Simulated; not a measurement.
F2H3NSi

The calculation's input:

```
crystal:
  periodic: [false, false, false]
  atoms:
    - { symbol: Si, position_ang: [0.0, 0.0, 0.0] }
    - { symbol: "N", position_ang: [0.0, 0.0, 1.82] }
    - { symbol: H, position_ang: [-0.877, -0.2713, 2.35] }
    - { symbol: H, position_ang: [0.877, 0.2713, 2.35] }
    - { symbol: F, position_ang: [1.4994, 0.0, -0.5295] }
    - { symbol: F, position_ang: [-0.7489, 1.2974, -0.5295] }
    - { symbol: H, position_ang: [-0.6877, -1.1914, -0.4862] }
basis:
  gaussian: { orbitals: "6-31G*" }
hamiltonian:
  xc: lda
relax:
  f_tol: 0.02
  max_steps: 40
output:
  orbitals: {}
```

Command:

```sh
dft run input.yaml --threads 1 --pin off --max-ram 2048MiB --backend cpu --events-out ev --progress --plain --runs-dir out
```

The fields are those of the run's last geometry, not of the input's.

Method: RKS LDA/6-31G*.

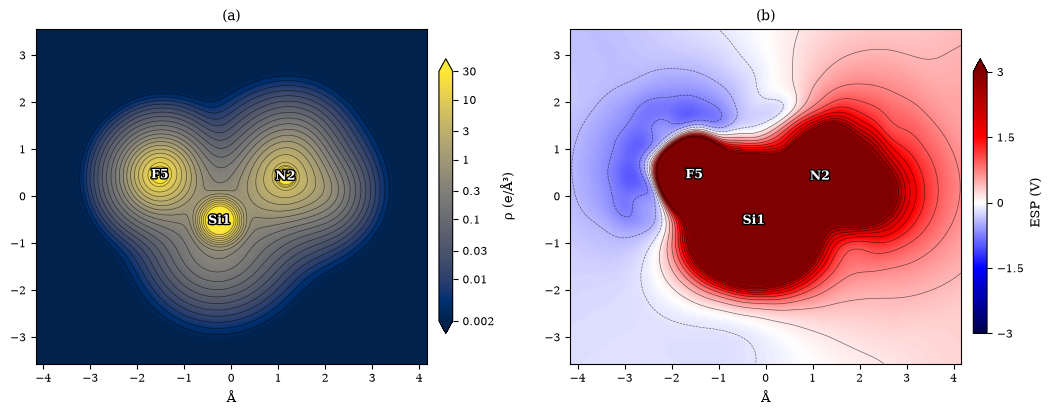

Figure 1. (a) electron density; (b) electrostatic potential on the plane of atoms N2, Si1 and F5.

> What does the map show?

Atoms in the plane: Si, N and F.
Si–F (1.60 Å): ρ is about 1.1 e/Å³ halfway.
Si–N (1.69 Å): ρ is about 1.2 e/Å³ halfway.
In this plane, outside the dense part of the molecule, the potential is most negative (−1.0 V) near F5.

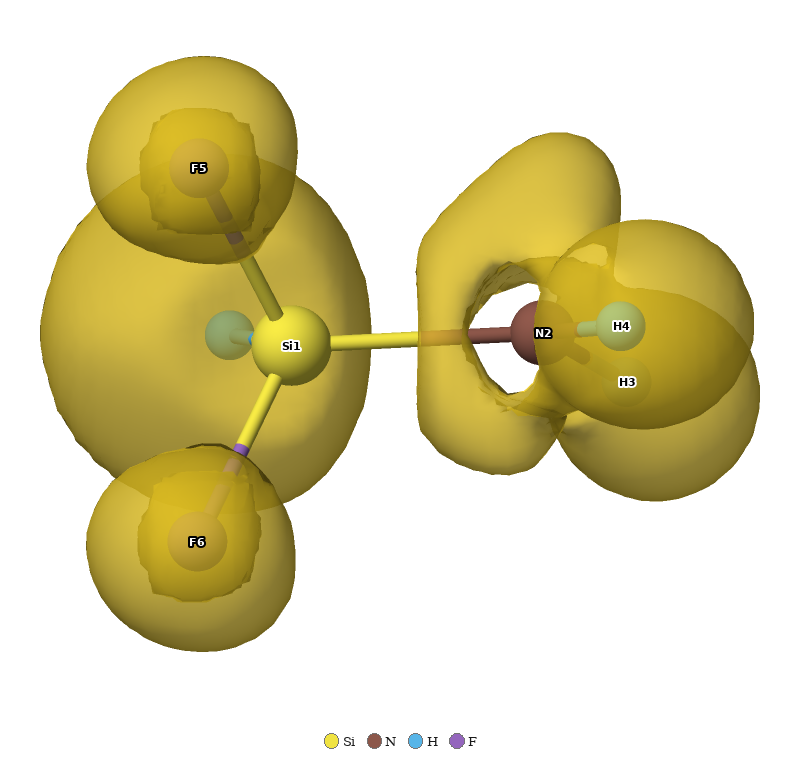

Figure 2. Isosurface of the ELF at 0.8 (yellow), seen from one side. Only the valence region is drawn (cores and ρ < 0.01 e/Å³ removed).

> Identify the bonds, lone pairs and shells in this picture.

The ELF exceeds this value in one region around a hydrogen nucleus, two regions wrapped around F (its lone pairs, merged into a ring or cap) and one joined region spread over several atoms (H, N), in which their bonds and any lone pairs are merged. Along the contacts the grid gives the following. Si–F (1.60 Å): the ELF peaks at about 0.85 in the valence shell of F, 0.6 Å from its nucleus, and is about 0.45 at the midpoint. Si–N (1.69 Å): the ELF peaks at about 0.90 between the atoms, as expected for a shared but strongly polarised pair.

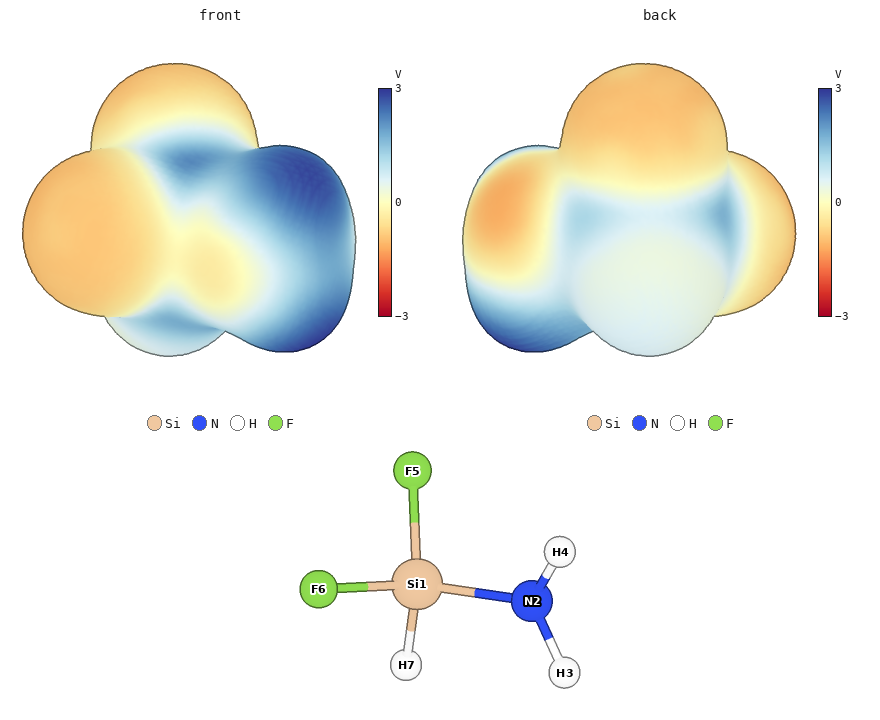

Figure 3. The electrostatic potential painted on the density surface at 0.004 e/bohr³, seen from the front and from behind; red is negative and blue positive. The bare structure is drawn below in the same view.

> Which sites attract a positive test charge, and which a negative one?

A positive charge is drawn to the negative regions and a negative charge to the positive ones. The most negative region (about −1.1 V) lies over N2, the most positive (about +2.9 V) over H3 and H4. N2 is a likely acceptor of a hydrogen bond.

Run time: the LDA/6-31G* relaxation behind this (7 atoms in its input) needed 11 s on one thread of Intel Xeon Platinum 8488C (Sapphire Rapids), with a peak memory of 0.15 GiB. The host was shared with other jobs. The program was a development build.
